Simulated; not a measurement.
# YbB2 (AlB2 type): the equilibrium volume

At what volume is YbB2 (AlB2 type) free of pressure? The start comes from a prototype table, not from a measured structure.

Program: an electronic-structure code. Level of theory: DFT PBEsol, scalar-relativistic, plane waves, PAW. These are calculated values, not measurements.

## (1) Starting point

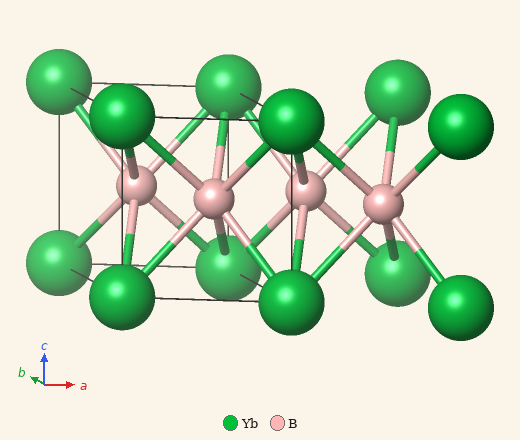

Start, viewed slightly off an axis; ytterbium green, boron pink. 2×1×1 cells are drawn. Atoms on the faces are drawn again on the opposite ones.

Structure file:

```xyz
3
Lattice="3.6541 0.0000 0.0000 -1.8271 3.1646 0.0000 0.0000 0.0000 3.9566" Properties=species:S:1:pos:R:3 pbc="T T T"
Yb    0.0000    0.0000    0.0000
B     0.0000    2.1097    1.9783
B     1.8271    1.0549    1.9783
```

## (2) Relaxing cell and atoms

Contents of input.yaml:

```yaml
crystal:
  lattice:
    - [3.6541306658, 0.0, 0.0]
    - [-1.827065333, 3.1645699853, 0.0]
    - [0.0, 0.0, 3.9565540591]
  atoms:
    - { symbol: Yb, position: [0.0, 0.0, 0.0] }
    - { symbol: B, position: [0.3333333333, 0.6666666667, 0.5] }
    - { symbol: B, position: [0.6666666667, 0.3333333333, 0.5] }
basis:
  ecutwfc: 420
  ecutrho_ratio: 4
kpoints:
  mp_grid: { grid: [10, 10, 8] }
hamiltonian:
  xc: pbesol
scf:
  occupations: { method: gaussian, width: 0.05 }
output:
  forces: true
  stress: true
  eigenvalues: true
relax:
  f_tol: 0.01
  max_steps: 60
  cell: { stress_tol: 0.04 }
```

The run is started by

```sh
$ dft run input.yaml --threads 4 --pin off --max-ram 8192MiB --backend cpu --events-out ev --progress --plain --runs-dir out
```

Log:

```text
Warning: RAYON_NUM_THREADS=4 ignored (pool sized by the plan → 4); use --threads N
Engine: dft, x86_64-unknown-linux-gnu
Pseudopotentials: kind: paw
Pseudopotential: Yb, paw, valence charge 24, recommended cutoff 420 eV (normal), Yb.paw
Pseudopotential: B, paw, valence charge 3, recommended cutoff 420 eV (normal), B.paw
Functional definition: PBEsol
  exchange = pbesol_x
  correlation = pbesol_c
Crystal: 3 atoms, lattice volume = 45.753 Å³
Basis set: ecut = 420 eV, 877 PW (Γ), exchange–correlation on 50×50×54 points (8 copies of the dense FFT grid, shifted against one another)
Bands: 19, of which v1, the nominal top of the filled ones, is band 15 counted from 1 (14 counted from 0)
Symmetry: 24 space group operations
Space group: P6/mmm (ITA 191), of the structure as read, at distance tolerance 3.6e-5 Å
k-points: 70 of 800
Non-local potential: Yb, projectors of the file, l = 0: 3, l = 1: 2, l = 2: 2, l = 3: 3
Non-local potential: B, projectors of the file, l = 0: 2, l = 1: 2, l = 2: 1
PAW form: soft (Blöchl's): semilocal exchange-correlation on the pseudo side does not see the compensation charge
PAW frozen core: Yb, regenerated for the run's functional, and the local potential with it (the file was generated under x = pbe(κ = 0.804, μ = 0.2195149727645171), c = pbe(β = 0.06672455060314922))
PAW frozen core: B, regenerated for the run's functional, and the local potential with it (the file was generated under x = pbe(κ = 0.804, μ = 0.2195149727645171), c = pbe(β = 0.06672455060314922))
PAW one-centre angular grid: Yb, 590 points (default); XC on 64 Gauss nodes
PAW one-centre angular grid: B, 110 points (default); XC on 64 Gauss nodes
Initial density: superposition of atomic densities (neutral atoms: chi_scale 0, normalization atom), corrected by the library's trained network
Initial wavefunctions: pseudopotential atomic-orbital guess
Functional: x = pbesol(κ = 0.804, μ = 0.12345679012345678), c = pbesol(β = 0.046)
SCF iter   1: F=—  HF=-13981.790413 eV  |F-HF|=—  |Δ(HF+E_count)|=         —  Δρ=2.00e-2  dr2=1.93e-1  ethr=1.77e-3  ⟨swp⟩=5.4  Hψ=6206  notcnv=0
preconditioner: auto → Kerker (q_TF=auto, 2.543 Å⁻¹)  [metal: Δε(μ)=0.012 eV  Ē_g=10.036 eV  σ=0.050 eV  W_gap=0.13  n_scr=20 (ndim 8)  ℏωp=29.0 eV  f_vac=0.000  D(μ)=1.66/eV (n_scr^D=20)]
SCF iter   2: F=—  HF=-13981.776677 eV  |F-HF|=—  |Δ(HF+E_count)|=   1.37e-2  Δρ=8.93e-3  dr2=4.61e-2  ethr=6.42e-4  ⟨swp⟩=1.8  Hψ=2221  notcnv=0  defer=2
SCF iter   3: F=—  HF=-13981.770629 eV  |F-HF|=—  |Δ(HF+E_count)|=   6.05e-3  Δρ=1.16e-3  dr2=1.44e-3  ethr=1.54e-4  ⟨swp⟩=2.0  Hψ=2165  notcnv=0  defer=4
SCF iter   4: F=—  HF=-13981.770657 eV  |F-HF|=—  |Δ(HF+E_count)|=   2.79e-5  Δρ=4.54e-4  dr2=8.21e-5  ethr=4.81e-6  ⟨swp⟩=2.0  Hψ=2087  notcnv=0  defer=4
SCF iter   5: F=—  HF=-13981.770674 eV  |F-HF|=—  |Δ(HF+E_count)|=   1.66e-5  Δρ=4.18e-4  dr2=3.02e-5  ethr=2.74e-7  ⟨swp⟩=2.1  Hψ=2378  notcnv=0  defer=4
SCF iter   6: F=—  HF=-13981.770640 eV  |F-HF|=—  |Δ(HF+E_count)|=   3.42e-5  Δρ=1.08e-4  dr2=5.29e-6  ethr=1.01e-7  ⟨swp⟩=2.0  Hψ=2344  notcnv=0  defer=4
SCF iter   7: F=—  HF=-13981.770635 eV  |F-HF|=—  |Δ(HF+E_count)|=   4.85e-6  Δρ=7.02e-5  dr2=1.30e-6  ethr=1.76e-8  ⟨swp⟩=2.1  Hψ=2375  notcnv=0  defer=4
SCF iter   8: F=—  HF=-13981.770635 eV  |F-HF|=—  |Δ(HF+E_count)|=   2.08e-8  Δρ=2.96e-5  dr2=3.02e-7  ethr=4.33e-9  ⟨swp⟩=2.8  Hψ=2338  notcnv=0  defer=4
SCF iter   9: F=-13981.770635 eV  HF=-13981.770635 eV  |F-HF|=1.26e-9  |Δ(HF+E_count)|=   9.01e-9  Δρ=3.96e-6  dr2=5.98e-9  ethr=3.33e-10  ⟨swp⟩=6.1  Hψ=6321  notcnv=0
the search or the solves at the SCF's close seem to have found levels that the self-consistency loop had missed (the run counts 1). By its estimate they hold under 1e-12 electrons; where the run keeps them, the occupations were computed again with them
SCF 1 converged in 9 iterations: F = -13981.770635 eV  dr2 = 5.98e-9
relax step   1: F+E_penalty+E_count = -13981.77063492 eV  Δ(F+E_penalty+E_count) = +0.000e0 eV  max|allowed force component| = 1.110e-16 eV/Å  Δτ_max = 0.0000 Å  P = -26.762 GPa  Ω = 45.753 Å³  (9 SCF iters, dr2 threshold 1.00e-7 eV, accepted)
Crystal: 3 atoms, lattice volume = 40.389 Å³
Basis set: ecut = 420 eV, 787 PW (Γ), exchange–correlation on 50×50×54 points (8 copies of the dense FFT grid, shifted against one another)
Initial density: handed on by an earlier stage of this run
Initial wavefunctions: those handed on with the density
SCF iter   1: F=—  HF=-13982.920359 eV  |F-HF|=—  |Δ(HF+E_count)|=         —  Δρ=1.01e-1  dr2=3.87e0  ethr=3.10e-3  ⟨swp⟩=6.6  Hψ=8047  notcnv=0
preconditioner: auto → none  [metal: Δε(μ)=0.003 eV  Ē_g=10.087 eV  σ=0.050 eV  W_gap=0.03  n_scr=8 (ndim 8)  ℏωp=30.9 eV  f_vac=0.000  D(μ)=11.18/eV (n_scr^D=236)]
SCF iter   2: F=—  HF=-13982.721709 eV  |F-HF|=—  |Δ(HF+E_count)|=   1.99e-1  Δρ=4.11e-2  dr2=7.45e-1  ethr=3.10e-3  ⟨swp⟩=2.5  Hψ=2710  notcnv=0
SCF iter   3: F=—  HF=-13982.667450 eV  |F-HF|=—  |Δ(HF+E_count)|=   5.43e-2  Δρ=2.32e-2  dr2=1.85e-1  ethr=2.48e-3  ⟨swp⟩=2.6  Hψ=2071  notcnv=0
SCF iter   4: F=—  HF=-13982.653471 eV  |F-HF|=—  |Δ(HF+E_count)|=   1.40e-2  Δρ=4.22e-3  dr2=4.51e-3  ethr=6.18e-4  ⟨swp⟩=2.4  Hψ=2365  notcnv=0  defer=1
SCF iter   5: F=—  HF=-13982.653026 eV  |F-HF|=—  |Δ(HF+E_count)|=   4.45e-4  Δρ=6.88e-4  dr2=1.20e-4  ethr=1.50e-5  ⟨swp⟩=2.2  Hψ=2418  notcnv=0  defer=2
SCF iter   6: F=—  HF=-13982.653085 eV  |F-HF|=—  |Δ(HF+E_count)|=   5.90e-5  Δρ=6.06e-4  dr2=9.70e-5  ethr=3.99e-7  ⟨swp⟩=2.9  Hψ=2934  notcnv=0  defer=2
SCF iter   7: F=—  HF=-13982.653047 eV  |F-HF|=—  |Δ(HF+E_count)|=   3.76e-5  Δρ=1.44e-4  dr2=9.37e-6  ethr=3.23e-7  ⟨swp⟩=2.0  Hψ=2119  notcnv=0  defer=2
SCF iter   8: F=—  HF=-13982.653046 eV  |F-HF|=—  |Δ(HF+E_count)|=   1.05e-6  Δρ=5.43e-5  dr2=8.25e-7  ethr=3.12e-8  ⟨swp⟩=2.6  Hψ=2396  notcnv=0  defer=2
SCF iter   9: F=-13982.653046 eV  HF=-13982.653046 eV  |F-HF|=6.80e-8  |Δ(HF+E_count)|=   4.45e-8  Δρ=1.56e-5  dr2=7.86e-8  ethr=1.00e-9  ⟨swp⟩=7.7  Hψ=7825  notcnv=0
SCF 2 converged in 9 iterations: F = -13982.653046 eV  dr2 = 7.86e-8
relax step   2: F+E_penalty+E_count = -13982.65304630 eV  Δ(F+E_penalty+E_count) = -8.824e-1 eV  max|allowed force component| = 2.159e-16 eV/Å  Δτ_max = 0.0000 Å  P = -20.538 GPa  Ω = 40.389 Å³  energy of the carried Pulay correction = +3.456e-3 eV  (9 SCF iters, dr2 threshold 3.00e-7 eV, accepted)
Crystal: 3 atoms, lattice volume = 35.685 Å³
Basis set: ecut = 420 eV, 709 PW (Γ), exchange–correlation on 50×50×54 points (8 copies of the dense FFT grid, shifted against one another)
SCF iter   1: F=—  HF=-13983.502780 eV  |F-HF|=—  |Δ(HF+E_count)|=         —  Δρ=1.17e-1  dr2=4.50e0  ethr=3.10e-3  ⟨swp⟩=6.4  Hψ=7573  notcnv=0
preconditioner: auto → none  [metal: Δε(μ)=0.008 eV  Ē_g=10.520 eV  σ=0.050 eV  W_gap=0.09  n_scr=8 (ndim 8)  ℏωp=32.9 eV  f_vac=0.000  D(μ)=9.93/eV (n_scr^D=224)]
SCF iter   2: F=—  HF=-13983.250076 eV  |F-HF|=—  |Δ(HF+E_count)|=   2.53e-1  Δρ=4.85e-2  dr2=9.08e-1  ethr=3.10e-3  ⟨swp⟩=2.0  Hψ=2123  notcnv=0
SCF iter   3: F=—  HF=-13983.189799 eV  |F-HF|=—  |Δ(HF+E_count)|=   6.03e-2  Δρ=2.88e-2  dr2=2.31e-1  ethr=3.03e-3  ⟨swp⟩=2.2  Hψ=1713  notcnv=0
SCF iter   4: F=—  HF=-13983.164063 eV  |F-HF|=—  |Δ(HF+E_count)|=   2.57e-2  Δρ=2.17e-3  dr2=1.44e-3  ethr=7.71e-4  ⟨swp⟩=2.0  Hψ=2441  notcnv=0  defer=5
SCF iter   5: F=—  HF=-13983.163331 eV  |F-HF|=—  |Δ(HF+E_count)|=   7.32e-4  Δρ=8.33e-4  dr2=1.77e-4  ethr=4.80e-6  ⟨swp⟩=2.2  Hψ=2346  notcnv=0  defer=5
SCF iter   6: F=—  HF=-13983.163317 eV  |F-HF|=—  |Δ(HF+E_count)|=   1.40e-5  Δρ=2.30e-4  dr2=9.78e-6  ethr=5.88e-7  ⟨swp⟩=2.2  Hψ=2047  notcnv=0  defer=5
SCF iter   7: F=—  HF=-13983.163320 eV  |F-HF|=—  |Δ(HF+E_count)|=   3.01e-6  Δρ=1.25e-4  dr2=3.85e-6  ethr=3.26e-8  ⟨swp⟩=2.0  Hψ=2136  notcnv=0  defer=5
SCF iter   8: F=—  HF=-13983.163320 eV  |F-HF|=—  |Δ(HF+E_count)|=   5.11e-7  Δρ=3.78e-5  dr2=3.36e-7  ethr=1.28e-8  ⟨swp⟩=1.1  Hψ=1408  notcnv=0  defer=5
SCF iter   9: F=-13983.163320 eV  HF=-13983.163320 eV  |F-HF|=1.22e-8  |Δ(HF+E_count)|=   1.89e-7  Δρ=1.42e-5  dr2=5.93e-8  ethr=1.00e-9  ⟨swp⟩=7.4  Hψ=7568  notcnv=0
SCF 3 converged in 9 iterations: F = -13983.163320 eV  dr2 = 5.93e-8
relax step   3: F+E_penalty+E_count = -13983.16331968 eV  Δ(F+E_penalty+E_count) = -5.103e-1 eV  max|allowed force component| = 2.837e-16 eV/Å  Δτ_max = 0.0000 Å  P = -8.410 GPa  Ω = 35.685 Å³  energy of the carried Pulay correction = +6.860e-3 eV  (9 SCF iters, dr2 threshold 3.00e-7 eV, accepted)
[... 12 lines left out ...]
relax step   4: F+E_penalty+E_count = -13983.23714694 eV  Δ(F+E_penalty+E_count) = -7.383e-2 eV  max|allowed force component| = 1.480e-16 eV/Å  Δτ_max = 0.0000 Å  P = -0.245 GPa  Ω = 33.712 Å³  energy of the carried Pulay correction = +8.405e-3 eV  (8 SCF iters, dr2 threshold 3.00e-7 eV, accepted)
[... 11 lines left out ...]
relax step   5: F+E_penalty+E_count = -13983.23741299 eV  Δ(F+E_penalty+E_count) = -2.660e-4 eV  max|allowed force component| = 2.714e-16 eV/Å  Δτ_max = 0.0000 Å  P = +0.257 GPa  Ω = 33.583 Å³  energy of the carried Pulay correction = +8.511e-3 eV  (7 SCF iters, dr2 threshold 3.00e-7 eV, accepted)
[... 11 lines left out ...]
relax step   6: F+E_penalty+E_count = -13983.23755467 eV  Δ(F+E_penalty+E_count) = -1.417e-4 eV  max|allowed force component| = 1.727e-16 eV/Å  Δτ_max = 0.0000 Å  P = -0.007 GPa  Ω = 33.648 Å³  energy of the carried Pulay correction = +8.457e-3 eV  (6 SCF iters, dr2 threshold 3.00e-7 eV, accepted)
[... 12 lines left out ...]
relax step   7: F+E_penalty+E_count = -13983.23467213 eV  Δ(F+E_penalty+E_count) = +2.883e-3 eV  max|allowed force component| = 2.035e-16 eV/Å  Δτ_max = 0.0000 Å  P = -0.125 GPa  Ω = 33.648 Å³  stress off target by 1.32e-1 GPa  SCF on the basis re-selected at this cell (its energy is not comparable with the rows above)  (7 SCF iters)
[... 11 lines left out ...]
relax step   8: F+E_penalty+E_count = -13983.23470665 eV  Δ(F+E_penalty+E_count) = -3.453e-5 eV  max|allowed force component| = 2.282e-16 eV/Å  Δτ_max = 0.0000 Å  P = +0.004 GPa  Ω = 33.620 Å³  energy of the carried Pulay correction = +2.374e-5 eV  (6 SCF iters, dr2 threshold 4.36e-8 eV, accepted)
iter 1 solved again at ethr=2.03e-8 eV; its pass at ethr=3.10e-3 eV (dr2=6.08e-6 eV) is discarded
SCF iter   1: F=—  HF=-13983.234690 eV  |F-HF|=—  |Δ(HF+E_count)|=         —  Δρ=4.01e-6  dr2=3.31e-9  ethr=2.03e-8  ⟨swp⟩=5.1  Hψ=12303  notcnv=0
preconditioner: auto → none  [metal: Δε(μ)=0.011 eV  Ē_g=11.031 eV  σ=0.050 eV  W_gap=0.12  n_scr=8 (ndim 8)  ℏωp=33.9 eV  f_vac=0.000  D(μ)=4.96/eV (n_scr^D=84)]
SCF iter   2: F=—  HF=-13983.234688 eV  |F-HF|=—  |Δ(HF+E_count)|=   1.58e-6  Δρ=1.09e-6  dr2=3.06e-10  ethr=1.10e-11  ⟨swp⟩=3.5  Hψ=3236  notcnv=0
SCF iter   3: F=—  HF=-13983.234688 eV  |F-HF|=—  |Δ(HF+E_count)|=  1.02e-10  Δρ=7.20e-7  dr2=1.25e-10  ethr=1.02e-12  ⟨swp⟩=2.0  Hψ=2208  notcnv=0
iter 4 did not close the SCF: its close was put off for the readings that it lacked (scf_convergence_deferred on its scf_iter line)
SCF iter   4: F=-13983.234688 eV  HF=-13983.234688 eV  |F-HF|=7.28e-12  |Δ(HF+E_count)|=  1.82e-11  Δρ=9.21e-8  dr2=1.64e-12  ethr=1.00e-12  ⟨swp⟩=1.0  Hψ=1330  notcnv=0
iter 5 did not close the SCF: its close was put off for the readings that it lacked (scf_convergence_deferred on its scf_iter line)
SCF iter   5: F=-13983.234688 eV  HF=-13983.234688 eV  |F-HF|=1.82e-12  |Δ(HF+E_count)|=  1.82e-12  Δρ=4.63e-8  dr2=2.47e-13  ethr=1.00e-12  ⟨swp⟩=1.0  Hψ=1330  notcnv=0
iter 6 did not close the SCF: its close was put off for the readings that it lacked (scf_convergence_deferred on its scf_iter line)
SCF iter   6: F=-13983.234688 eV  HF=-13983.234688 eV  |F-HF|=0.00e0  |Δ(HF+E_count)|=    0.00e0  Δρ=1.42e-8  dr2=5.14e-14  ethr=1.00e-12  ⟨swp⟩=1.0  Hψ=1330  notcnv=0
iter 7 did not close the SCF: its close was put off for the readings that it lacked (scf_convergence_deferred on its scf_iter line)
SCF iter   7: F=-13983.234688 eV  HF=-13983.234688 eV  |F-HF|=3.64e-12  |Δ(HF+E_count)|=  1.82e-12  Δρ=9.47e-9  dr2=1.81e-14  ethr=1.00e-12  ⟨swp⟩=1.0  Hψ=1330  notcnv=0
SCF iter   8: F=-13983.234688 eV  HF=-13983.234688 eV  |F-HF|=9.09e-12  |Δ(HF+E_count)|=  5.46e-12  Δρ=1.09e-9  dr2=1.53e-16  ethr=1.00e-12  ⟨swp⟩=4.4  Hψ=5859  notcnv=0
SCF 9 converged in 8 iterations: F = -13983.234688 eV  dr2 = 1.53e-16
relax step   9: F+E_penalty+E_count = -13983.23468817 eV  Δ(F+E_penalty+E_count) = +1.848e-5 eV  max|allowed force component| = 1.480e-16 eV/Å  Δτ_max = 0.0000 Å  P = +0.003 GPa  Ω = 33.620 Å³  stress off target by 4.06e-3 GPa  SCF on the basis re-selected at this cell (its energy is not comparable with the rows above)  (8 SCF iters)
basis re-selected at this cell: Δ(F+E_penalty+E_count) = +1.848e-5 eV, ΔP = -0.001 GPa vs the last step (what re-selecting the basis moved, of the pressure what is left beyond the Pulay correction that the steps carried, after the strain that the cell walked since its last selection, with what the two solves' SCF thresholds leave and, on support functions, any second-order correction that the steps lacked; it is no measure of the basis error at this ecutwfc). This SCF's stress stands 4.06e-3 GPa from its target on what of the cell is left free (relax.cell.stress_tol is 4.00e-2 GPa) and its largest allowed force component is 1.48e-16 eV/Å (relax.f_tol is 1.00e-2 eV/Å): within both
SCF converged after 8 iterations
Free energy (F): -13983.234688 eV
Harris-Foulkes:  -13983.234688 eV  (|F-HF|=9.09e-12)
Internal energy: -13983.228492 eV  (E = F + TS)
E sigma→0 (E₀):  -13983.231590 eV
Entropy (-TS):   -0.006196 eV (-2.065 meV/atom)
Fermi energy:    15.141274 eV
--- Per-component energies (eV) ---
  E_band       = 173.536918
  E_kinetic    = 468.019037
  E_local      = -5636.205568  (includes V_loc(G=0)·N_el)
  E_nonlocal   = 547.874083
  E_hartree    = 2475.243273
  E_xc         = -233.777394
  E_vxc        = -289.216327  (∫ρ·V_xc dr)
  E_paw        = -7372.370332  (= ΣΔE_a)
  E_vpaw       = 132.579151  (= ΣTr[D̂ρ^β])
  E_aug_tail   = -0.000003  (compensation charges beyond the density's cutoff)
  E_ewald      = -4233.170203
  E_core_change = 1.158616  (= ΣΔE_core)
  E_smearing   = -0.006196  (= −TS)
  E_closure    = 0.000000  (closes the sum)
  Σ components = -13983.234688   (vs F -13983.234688, Δ=0.00e0)
--- Forces (eV/Å), atoms counted from 1 ---
  atom   1  Yb    -0.00000000    -0.00000000     0.00000000
  atom   2  B     -0.00000000     0.00000000     0.00000000
  atom   3  B     -0.00000000    -0.00000000     0.00000000
  max |Σ_I F_I| component: 7.40e-17 eV/Å
--- Stress (GPa, compression-positive) ---
        0.004056       0.000000       0.000000
        0.000000       0.004056       0.000000
        0.000000       0.000000       0.000503
  P = ⅓ Tr σ = 0.0029 GPa (0.029 kbar)
--- Band table (eV; the first three rows and the last of 70) ---
  k-point 0: bands = ["-35.6779", "-7.9101", "-7.4732", "-7.4732", "3.9624", "13.5579", "14.4196", "14.6687", "14.6765", "14.6765", "14.7482", "14.7482", "14.7741", "14.7741", "14.8084", "15.2339", "21.7618", "21.7618", "21.9114"]
  k-point 1: bands = ["-35.6772", "-7.9550", "-7.4708", "-7.4708", "4.1809", "12.6345", "14.4194", "14.5077", "14.5077", "14.7010", "14.7586", "14.7586", "14.8085", "15.0544", "15.0544", "16.0893", "20.8313", "20.8313", "21.3844"]
  k-point 2: bands = ["-35.6753", "-8.0605", "-7.4651", "-7.4651", "4.7739", "11.2419", "14.3831", "14.3831", "14.4188", "14.7008", "14.7858", "14.7858", "14.8085", "15.4910", "15.4910", "17.4178", "19.6969", "19.6969", "20.5173"]
  k-point 69: bands = ["-35.5869", "-8.2838", "-8.0825", "-7.8776", "7.8191", "8.7848", "11.7802", "14.3678", "14.5475", "14.6056", "14.7467", "14.7540", "14.7573", "14.7580", "14.8073", "14.8405", "21.8765", "23.5291", "24.1071"]
--- Relaxed structure (7 steps of the walk, 7 accepted, 2 SCFs on fresh bases) ---
  F+E_penalty+E_count = -13983.23468817 eV   max|allowed force component| = 1.480e-16 eV/Å   (the final SCF, on the basis selected at the relaxed cell)
  cell:  # Å, volume = 33.6198 Å³
    - [3.201285244490717, 5.058013522434872e-11, 0.0]
    - [-1.600642622289162, 2.7723943464639484, 0.0]
    - [0.0, 0.0, 3.788054600934962]
  atoms:
    - { symbol: Yb, position: [-3.423108530080692e-35, 1.3524252397504868e-35, 0.0] }
    - { symbol: B, position: [0.3333333333333333, 0.6666666666666666, 0.5] }
    - { symbol: B, position: [0.6666666666666666, 0.33333333333333337, 0.5] }
```

It took 4 s on 4 threads of AMD EPYC 9R45 (Zen 5), shared host; peak memory 0.47 GiB.

The steps of the relaxation:

```csv
step,energy from step 1 (meV/atom),largest force component (eV/Å),pressure (GPa),volume (Å³/atom)
1,0.0,0.000,-26.76,15.251
2,-294.1,0.000,-20.54,13.463
3,-464.2,0.000,-8.41,11.895
4,-488.8,0.000,-0.25,11.237
5,-488.9,0.000,0.26,11.194
6,-489.0,0.000,-0.01,11.216
7,-488.0,0.000,-0.12,11.216
8,-488.0,0.000,0.00,11.207
9,-488.0,0.000,0.00,11.207
```

Step 1 is the start. Step 7 repeats a cell on a basis chosen anew, so the energy can jump there without a move. Step 9 repeats the geometry before it on a plane-wave basis chosen anew for the final cell, which leaves the energy as it was. The run keeps the 24 symmetry operations that it found, so it can't reach a distortion that breaks them.

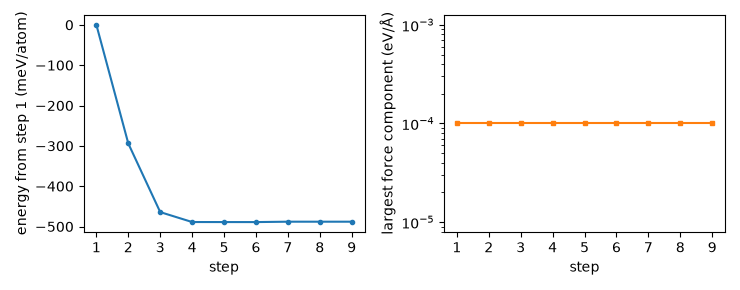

Energy and largest force along the relaxation.

In short: volume 11.207 Å³/atom, pressure 0.00 GPa, a metal on this mesh.

(Continued in part 2 of 2.)
